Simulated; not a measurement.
# A field across eight layers of SrTe(001)

Eight layers of SrTe(001) in a weak electric field along the normal (PBEsol in the unnamed code), with the atoms relaxed in the field. The curve is the change of the local field over that of the applied one, averaged over planes and then over 3.3 Å along z; ticks mark the 8 atomic layers.

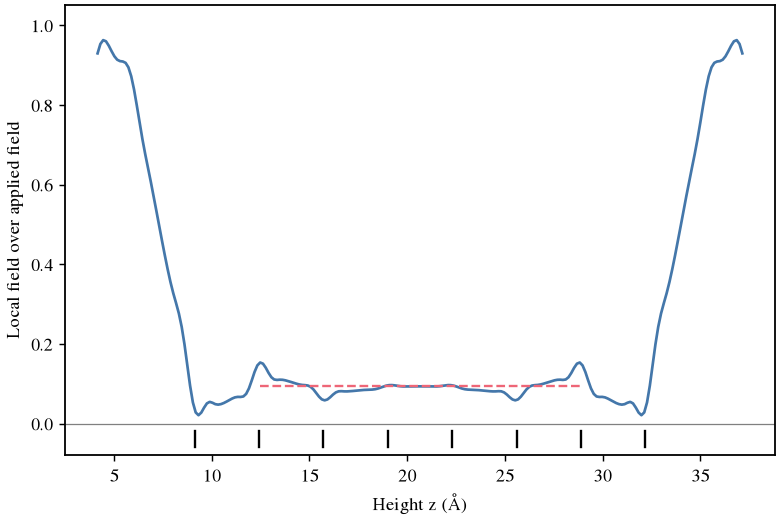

In the middle it averages 0.09 of the applied field (dashed), whose inverse, about 11, is a rough figure for the permittivity of the interior across the layers, from electrons and atoms together.

Values given without a source come from calculations.

Wall times in the study that this comes from, which may hold more runs than are used here (unnamed code, relaxation of atoms, PBEsol, SrTe, 16 atoms, k-mesh 6×6×1, cutoff 420 eV): 2 runs, 2 min each, on 4 threads of Arm Neoverse V1, shared host.
